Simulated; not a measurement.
# What BaTiO3 in Amm2, a phase reached by a soft mode distorts into

Wanted: the energy along a soft mode of BaTiO3 in Amm2, a phase reached by a soft mode and the structure at the end.

Main program and level: unnamed code; DFT LDA, scalar-relativistic, plane waves, PAW; PAW set soft_1.

The database entry behind the starting cell differs from later determinations by our own check (c/a about 0.6 % short), so it need not match the best structure at ambient conditions.

## Step 1: The starting structure

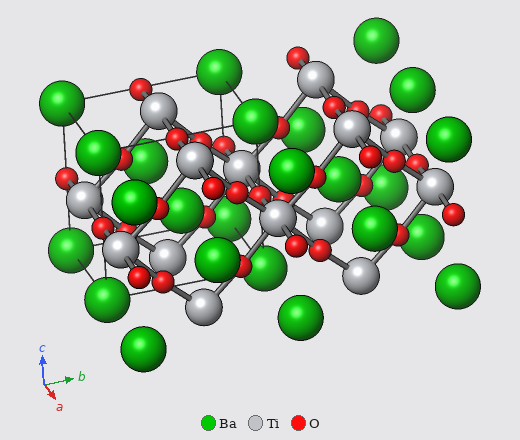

Start, viewed from a free direction; barium green, titanium light grey, oxygen red. 2×2×1 cells are drawn. This picture shows the conventional cell, with its axes. Some periodic images of atoms are drawn too.

## Step 2: Modes at Γ

This phase was reached earlier by freezing in an unstable mode of a structure of higher symmetry and relaxing. Its zone-centre modes can show that it is still unstable.

Contents of input.yaml:

```yaml
crystal:
  lattice:
    - [3.9241509203, 0.0, 0.0]
    - [0.0, 2.794035898, 2.7989924831]
    - [0.0, -2.794035898, 2.7989924831]
  atoms:
    - { symbol: Ba, position: [0.0, 0.9971361214, 0.9971361214] }
    - { symbol: Ti, position: [0.5, 0.5071293933, 0.5071293933] }
    - { symbol: O, position: [0.5, 0.4865303344, 0.980974173] }
    - { symbol: O, position: [0.5, 0.980974173, 0.4865303344] }
    - { symbol: O, position: [0.0, 0.4854086846, 0.4854086846] }
kpoints:
  mp_grid: { grid: [8, 8, 8] }
hamiltonian:
  xc: lda
  pseudopotentials: { kind: paw, paw: { folder: soft_1 }, xc_functional: pbe }
scf:
  occupations: { method: fixed }
output:
  eigenvalues: true
phonons:
  method: dfpt
  dielectric: true
  rigid_motions: translations
  raman: true
```

Run with:

```console
$ dft run input.yaml --threads 4 --pin off --max-ram 10240MiB --backend cpu --events-out ev --progress --plain --runs-dir out
```

Numbers of over 12 decimals in the logs are rounded to 6 here.

What it wrote:

```text
Engine: dft, aarch64-unknown-linux-gnu
Pseudopotentials: kind: paw
Pseudopotential: Ba, paw, valence charge 10, recommended cutoff 420 eV (normal), soft_1/Ba.paw
Pseudopotential: Ti, paw, valence charge 12, recommended cutoff 420 eV (normal), soft_1/Ti.paw
Pseudopotential: O, paw, valence charge 6, recommended cutoff 420 eV (normal), soft_1/O.paw
Functional definition: SPW92
  exchange = slater_x
  correlation = pw_c
Crystal: 5 atoms, lattice volume = 61.378 Å³
Basis set: ecut = 420 eV, 1213 PW (Γ), exchange–correlation on 54×54×54 points (8 copies of the dense FFT grid, shifted against one another)
Bands: 25, of which v1, the nominal top of the filled ones, is band 20 counted from 1 (19 counted from 0)
Symmetry: 4 space group operations
k-points: 260 of 512 (irreducible under 1 space group operation, time reversal used)
Non-local potential: Ba, projectors of the file, l = 0: 3, l = 1: 2, l = 2: 2, l = 3: 2
Non-local potential: Ti, projectors of the file, l = 0: 3, l = 1: 2, l = 2: 3, l = 3: 1
Non-local potential: O, projectors of the file, l = 0: 2, l = 1: 2, l = 2: 1
PAW form: soft (Blöchl's): semilocal exchange-correlation on the pseudo side does not see the compensation charge
PAW frozen core: Ba, regenerated for the run's functional, and the local potential with it (the file was generated under x = pbe(κ = 0.804, μ = 0.219515), c = pbe(β = 0.066725))
PAW frozen core: Ti, regenerated for the run's functional, and the local potential with it (the file was generated under x = pbe(κ = 0.804, μ = 0.219515), c = pbe(β = 0.066725))
PAW frozen core: O, regenerated for the run's functional, and the local potential with it (the file was generated under x = pbe(κ = 0.804, μ = 0.219515), c = pbe(β = 0.066725))
PAW one-centre angular grid: Ba, 194 points (default); XC on 64 Gauss nodes
PAW one-centre angular grid: Ti, 590 points (default); XC on 64 Gauss nodes
PAW one-centre angular grid: O, 110 points (default); XC on 64 Gauss nodes
Initial density: superposition of atomic densities (chi_scale 0.1, normalization cell, long waves kept (reshape's long-wave potential 0.00 eV rms))
Initial wavefunctions: pseudopotential atomic-orbital guess
Functional: x = slater, c = lda
SCF iter   1: F=—  HF=-9905.107254 eV  |F-HF|=—  |Δ(HF+E_count)|=         —  Δρ=5.42e-2  dr2=1.87e0  ethr=3.10e-3  ⟨swp⟩=4.8  Hψ=25291  notcnv=0  defer=548
preconditioner: auto → Resta (q_TF=auto, 2.540 Å⁻¹)  ε∞=5.3  [insulator: Δε(μ)=2.362 eV  Ē_g=12.946 eV  n_scr=18 (ndim 8)  ℏωp=26.8 eV  f_vac=0.000  ε∞_Penn≈5.3]
SCF iter   2: F=—  HF=-9904.730413 eV  |F-HF|=—  |Δ(HF+E_count)|=   3.77e-1  Δρ=2.30e-2  dr2=4.13e-1  ethr=3.10e-3  ⟨swp⟩=2.8  Hψ=13147  notcnv=0  defer=282
SCF iter   3: F=—  HF=-9904.652983 eV  |F-HF|=—  |Δ(HF+E_count)|=   7.74e-2  Δρ=9.34e-3  dr2=5.25e-2  ethr=1.03e-3  ⟨swp⟩=2.0  Hψ=11149  notcnv=0  defer=552
SCF iter   4: F=—  HF=-9904.648981 eV  |F-HF|=—  |Δ(HF+E_count)|=   4.00e-3  Δρ=8.85e-3  dr2=4.80e-2  ethr=1.31e-4  ⟨swp⟩=2.8  Hψ=11703  notcnv=0  defer=565
SCF iter   5: F=—  HF=-9904.639902 eV  |F-HF|=—  |Δ(HF+E_count)|=   9.08e-3  Δρ=1.36e-3  dr2=8.25e-4  ethr=1.20e-4  ⟨swp⟩=2.0  Hψ=9642  notcnv=0  defer=616
SCF iter   6: F=—  HF=-9904.640024 eV  |F-HF|=—  |Δ(HF+E_count)|=   1.21e-4  Δρ=2.29e-4  dr2=2.68e-5  ethr=2.06e-6  ⟨swp⟩=2.3  Hψ=9288  notcnv=0  defer=616
SCF iter   7: F=—  HF=-9904.640027 eV  |F-HF|=—  |Δ(HF+E_count)|=   3.68e-6  Δρ=2.02e-4  dr2=1.99e-5  ethr=6.71e-8  ⟨swp⟩=2.0  Hψ=10120  notcnv=0  defer=292
SCF iter   8: F=—  HF=-9904.640025 eV  |F-HF|=—  |Δ(HF+E_count)|=   2.42e-6  Δρ=2.76e-5  dr2=3.70e-7  ethr=4.98e-8  ⟨swp⟩=2.0  Hψ=9591  notcnv=0  defer=260
SCF iter   9: F=—  HF=-9904.640024 eV  |F-HF|=—  |Δ(HF+E_count)|=   1.27e-6  Δρ=4.59e-6  dr2=8.93e-9  ethr=9.24e-10  ⟨swp⟩=2.2  Hψ=10505  notcnv=0  defer=262
SCF iter  10: F=—  HF=-9904.640024 eV  |F-HF|=—  |Δ(HF+E_count)|=   2.57e-9  Δρ=1.01e-6  dr2=5.75e-10  ethr=2.23e-11  ⟨swp⟩=2.6  Hψ=10788  notcnv=0  defer=262
SCF iter  11: F=-9904.640024 eV  HF=-9904.640024 eV  |F-HF|=0.00e0  |Δ(HF+E_count)|=  6.91e-11  Δρ=1.17e-7  dr2=1.02e-11  ethr=1.00e-12  ⟨swp⟩=11.8  Hψ=41266  notcnv=0
SCF 1 converged in 11 iterations: F = -9904.640024 eV  dr2 = 1.02e-11
  greatest PAW one-centre occupation: 0.998 electrons in one spin orbital (limit 2), on the Ti atom at site 1 (counted from 0), in its partial waves of l = 0
NSCF: frozen V_eff on 2 k-points
DFPT response loops at Γ: preconditioner auto → none (the input reference at scf.mixing.eps_inf says where Resta's filter doesn't serve); β = 0.50; Broyden in place of MSR1
── the response to a field inside a basis, on 8×8×8 k-points: an SCF that follows is theirs, and a resumed run solves both again ──
Bands: 21, of which v1, the nominal top of the filled ones, is band 20 counted from 1 (19 counted from 0)
k-points: 80 of 512 (time reversal used)
Initial density: handed on by an earlier stage of this run
Initial wavefunctions: pseudopotential atomic-orbital guess (no wavefunctions were taken with the density)
Eigensolver: Dense (80 Hₖ)
SCF iter   1: F=—  HF=-9904.636586 eV  |F-HF|=—  |Δ(HF+E_count)|=         —  Δρ=4.73e-4  dr2=2.52e-5  ethr=1.00e-1
preconditioner: auto → Resta (q_TF=auto, 2.540 Å⁻¹)  ε∞=7.2  [insulator: Δε(μ)=2.239 eV  Ē_g=10.754 eV  n_scr=18 (ndim 8)  ℏωp=26.8 eV  f_vac=0.000  ε∞_Penn≈7.2]
SCF iter   2: F=—  HF=-9904.636580 eV  |F-HF|=—  |Δ(HF+E_count)|=   6.16e-6  Δρ=2.13e-4  dr2=1.08e-5  ethr=6.30e-8
SCF iter   3: F=—  HF=-9904.636578 eV  |F-HF|=—  |Δ(HF+E_count)|=   1.47e-6  Δρ=1.13e-4  dr2=2.19e-6  ethr=2.69e-8
SCF iter   4: F=—  HF=-9904.636578 eV  |F-HF|=—  |Δ(HF+E_count)|=   4.69e-7  Δρ=1.45e-5  dr2=7.41e-8  ethr=5.47e-9
SCF iter   5: F=—  HF=-9904.636578 eV  |F-HF|=—  |Δ(HF+E_count)|=   1.66e-8  Δρ=3.21e-6  dr2=7.59e-9  ethr=1.85e-10
SCF iter   6: F=—  HF=-9904.636578 eV  |F-HF|=—  |Δ(HF+E_count)|=   1.22e-9  Δρ=2.97e-6  dr2=4.39e-9  ethr=1.90e-11
SCF iter   7: F=—  HF=-9904.636578 eV  |F-HF|=—  |Δ(HF+E_count)|=  9.33e-10  Δρ=4.57e-7  dr2=1.18e-10  ethr=1.10e-11
SCF iter   8: F=-9904.636578 eV  HF=-9904.636578 eV  |F-HF|=0.00e0  |Δ(HF+E_count)|=  1.82e-11  Δρ=7.33e-8  dr2=3.39e-12  ethr=1.00e-12
SCF 1 converged in 8 iterations: F = -9904.636578 eV  dr2 = 3.39e-12
DFPT response loops at Γ: mixed as the last ones told, above
DFPT response loops at Γ: mixed as the last ones told, above
SCF converged after 11 iterations
Free energy (F): -9904.640024 eV
Harris-Foulkes:  -9904.640024 eV  (|F-HF|=0.00e0)
Internal energy: -9904.640024 eV  (E = F + TS)
E sigma→0 (E₀):  -9904.640024 eV
Fermi energy:    10.516615 eV
--- Per-component energies (eV) ---
  E_band       = -125.041128
  E_kinetic    = 946.880431
  E_local      = -2134.427905  (includes V_loc(G=0)·N_el)
  E_nonlocal   = 321.385493
  E_hartree    = 820.323315
  E_xc         = -527.432630
  E_vxc        = -551.075246  (∫ρ·V_xc dr)
  E_paw        = -6474.050877  (= ΣΔE_a)
  E_vpaw       = -348.452726  (= ΣTr[D̂ρ^β])
  E_aug_tail   = 0.002233  (compensation charges beyond the density's cutoff)
  E_ewald      = -2858.219319
  E_core_change = 0.899235  (= ΣΔE_core)
  E_smearing   = -0.000000  (= −TS)
  E_closure    = -0.000000  (closes the sum)
  Σ components = -9904.640024   (vs F -9904.640024, Δ=0.00e0)
--- Band table (eV; the first three rows and the last of 260) ---
  k-point 0: bands = [... 16 lower, 9.2974, 10.2566, 10.2646, 10.3379, 12.5486, 12.6794, 12.7383, 15.0675, ... 1 higher]
  k-point 1: bands = [... 16 lower, 9.1787, 9.9360, 10.1663, 10.2530, 12.6197, 12.9278, 12.9713, 15.0761, ... 1 higher]
  k-point 2: bands = [... 16 lower, 8.8958, 9.3100, 9.9654, 10.0543, 12.6730, 13.5593, 13.5614, 15.0769, ... 1 higher]
  k-point 259: bands = [... 16 lower, 8.2203, 10.4324, 10.5066, 10.5166, 15.0478, 15.0689, 15.1219, 17.3963, ... 1 higher]
--- Phonons (Γ-DFPT): 12 representative perturbations + reference, on 260 of 512 k-points (Σ response iterations 37) ---
  k mesh reduced under 1 symmetry operation, with k and −k counted as one. Each operation leaves every solved perturbation unchanged. A smaller set is not considered because the run solves the response to a homogeneous field
  ASR residual: 8.370e-5 → 0.000e0 eV/Å²; symmetrization residual: 2.043e-5 eV/Å²
  ASR residual per site (eV/Å²): 5.12e-5 4.63e-5 2.35e-5 2.35e-5 8.37e-5
  Γ frequencies (cm⁻¹): -68.41 0.00 0.00 0.00 168.85 175.96 178.85 196.94 234.76 283.31 289.26 295.64 481.44 484.95 510.40
  ε∞ (high-frequency dielectric tensor):
        6.510254     0.000000     0.000000
        0.000000     6.314354     0.000000
        0.000000     0.000000     6.046712
  softest optical mode at Γ: -68.41 cm⁻¹; the repairs (sum rule, projections) moved no ω² at Γ by more than (2.58 cm⁻¹)²
  Born effective charges Z* (e; rows j = field, columns β = displacement):
    site 0:
         2.77098    0.00000    0.00000
         0.00000    2.81795   -0.00000
         0.00000    0.00000    2.79505
    site 1:
         7.09196    0.00000    0.00000
         0.00000    6.78206   -0.00000
         0.00000    0.00000    6.25541
    site 2:
        -2.11764    0.00000    0.00000
         0.00000   -3.76693    1.64163
        -0.00000    1.52539   -3.48646
    site 3:
        -2.11764    0.00000    0.00000
         0.00000   -3.76693   -1.64163
        -0.00000   -1.52539   -3.48646
    site 4:
        -5.62766    0.00000    0.00000
         0.00000   -2.06616   -0.00000
         0.00000    0.00000   -2.07755
  Z* charge neutrality: 1.214e-3 e pre-enforcement
  solved inside a basis spanned on kpoints, on 8×8×8 k-points: ε∞ is read to err by 2.7e-2, Z* by 3.4e-2 e (field_mesh: kpoints solves on kpoints); Z* is corrected for what the basis lacks
  Raman tensors (in the event stream and the table raman_tensors.tsv): an entry may err by 1.7e0 Å², one of the second-order susceptibility by 2.0e0 pm/V (basis, points and sum rule); their sum over the sites missed zero by 7.165e-5 Å² ahead of its enforcement
  optical modes at Γ without the LO–TO term, one row a degenerate level:
      ω (cm⁻¹)  modes    IR ((D/Å)²/amu)  static Raman (Å⁴/amu)  depolarisation
        -68.41      1            77.5981               117.2454           0.750
        168.85      1            32.7775                66.5551           0.750
        175.96      1             8.7521                22.2035           0.035
        178.85      1             1.5894                 0.2073           0.750
        196.94      1            37.7848               250.4005           0.750
        234.76      1            50.4049              1189.4121           0.031
        283.31      1             0.1025                 0.0799           0.750
        289.26      1             0.0000                15.5483           0.750
        295.64      1             0.0547                17.9873           0.750
        481.44      1             4.9464                12.4324           0.750
        484.95      1             7.6903                86.9450           0.750
        510.40      1             8.9518               727.1743           0.018
  optical modes at Γ + LO–TO along q̂ = [1.0000, 0.0000, 0.0000]:
      ω (cm⁻¹)  modes    IR ((D/Å)²/amu)  static Raman (Å⁴/amu)  depolarisation
        168.85      1            32.7775                66.5551           0.750
        175.96      1             8.7521                22.2035           0.035
        176.56      1             0.0143                 4.1353           0.750
        196.94      1            37.7848               250.4005           0.750
        234.76      1            50.4049              1189.4121           0.031
        283.31      1             0.1025                 0.0799           0.750
        289.26      1             0.0000                15.5483           0.750
        295.64      1             0.0547                17.9873           0.750
        453.66      1             3.8414                 0.0111           0.750
        484.95      1             7.6903                86.9450           0.750
        510.40      1             8.9518               727.1743           0.018
        686.43      1            80.2782                20.2327           0.750
  optical modes at Γ + LO–TO along q̂ = [0.0000, 1.0000, 0.0000]:
      ω (cm⁻¹)  modes    IR ((D/Å)²/amu)  static Raman (Å⁴/amu)  depolarisation
        -68.41      1            77.5981               117.2454           0.750
        175.96      1             8.7521                22.2035           0.035
        178.85      1             1.5894                 0.2073           0.750
        182.21      1             0.0122                22.1948           0.750
        234.76      1            50.4049              1189.4121           0.031
        283.17      1             0.0020                 0.9888           0.750
        289.26      1             0.0000                15.5483           0.750
        295.64      1             0.0547                17.9873           0.750
        450.33      1             3.3593                 0.9316           0.750
        481.44      1             4.9464                12.4324           0.750
        510.40      1             8.9518               727.1743           0.018
        705.52      1            74.9816               144.8092           0.750
  optical modes at Γ + LO–TO along q̂ = [0.0000, 0.0000, 1.0000]:
      ω (cm⁻¹)  modes    IR ((D/Å)²/amu)  static Raman (Å⁴/amu)  depolarisation
        -68.41      1            77.5981               117.2454           0.750
        168.85      1            32.7775                66.5551           0.750
        178.85      1             1.5894                 0.2073           0.750
        185.16      1             0.0333                75.9157           0.035
        196.94      1            37.7848               250.4005           0.750
        283.31      1             0.1025                 0.0799           0.750
        289.26      1             0.0000                15.5483           0.750
        295.58      1             0.0007                16.6096           0.676
        462.43      1             4.7485                30.8538           0.007
        481.44      1             4.9464                12.4324           0.750
        484.95      1             7.6903                86.9450           0.750
        700.15      1            63.3809               806.9658           0.017
```

Run time: 8.3 min. Hardware: 4 threads of Arm Neoverse V1, shared host; peak memory 2 GiB.

This step gave:

```yaml
gap_on_the_k_mesh: 2.032 eV
volume_per_atom: 12.28 Å³
sum_rule_residual_before_enforcement: 8.37e-5 eV/Å²
miss_of_the_charge_sum_rule: 0.001214 e
estimated_error_of_the_dielectric_tensor: 0.02664
estimated_error_of_the_born_charges: 0.03371 e
point_group: mm2
highest_optical_mode_at_the_zone_centre_no_lo_to_term: 510.4 cm⁻¹
lowest_optical_zone_centre_mode: -68.41 cm⁻¹
mean_high_frequency_dielectric_constant: 6.290
largest_born_charge_third_of_the_trace: 6.710 e
top_of_the_zone_centre_spectrum_with_the_field: 705.5 cm⁻¹
```

Without the LO-TO term. Patterns of degenerate modes are one choice out of their space. Modes at Γ, with each element's share of the kinetic energy (negative means imaginary):

```
mode  frequency (cm⁻¹)  symmetry  Ba %  Ti %  O %
   1             -68.4        B1     0    45   55
   2               0.0  acoustic    59    21   21
   3               0.0  acoustic    59    21   21
   4               0.0  acoustic    59    21   21
   5             168.8        B2    30     1   69
   6             176.0        A1    40    17   43
   7             178.8        B1    41    33   26
   8             196.9        B2    11    78   11
   9             234.8        A1     1    62   37
  10             283.3        B2     0     0  100
  11             289.3        A2     0     0  100
  12             295.6        A1     0     0  100
  13             481.4        B1     0     1   99
  14             484.9        B2     0     0  100
  15             510.4        A1     0     0  100
```

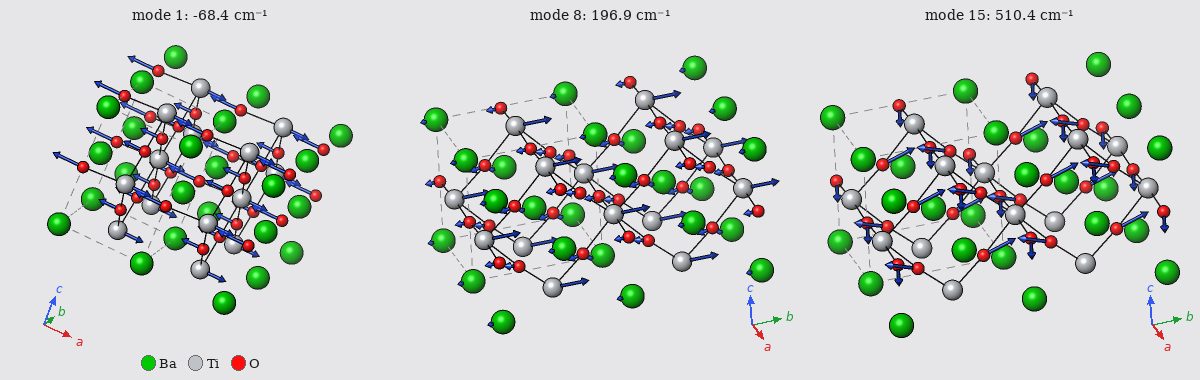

Displacement patterns of modes 1, 8 and 15 at Γ; arrows are exaggerated. 2×2×1 conventional cells are drawn. Some periodic images of atoms are drawn too.

Before it was imposed, the acoustic sum rule was missed by 8.4e-5 eV/Å² and the charge sum rule by 0.0012 e. Small misses are needed for a sound result but don't prove that mesh and cutoff are converged. The lowest optical mode is imaginary, 68.4i cm⁻¹, so the energy falls along it.

(Continued in part 2 of 2.)

[Logs are printed without paths, hosts, clocks, repeated set-up lines and the standing remarks that a program may print on its own settings, such as how far it seeks lower states.]

[Hosts, paths, dates, database ids (printed as entryN), source tags and the programs' standing remarks are cut or masked in the printed files.]
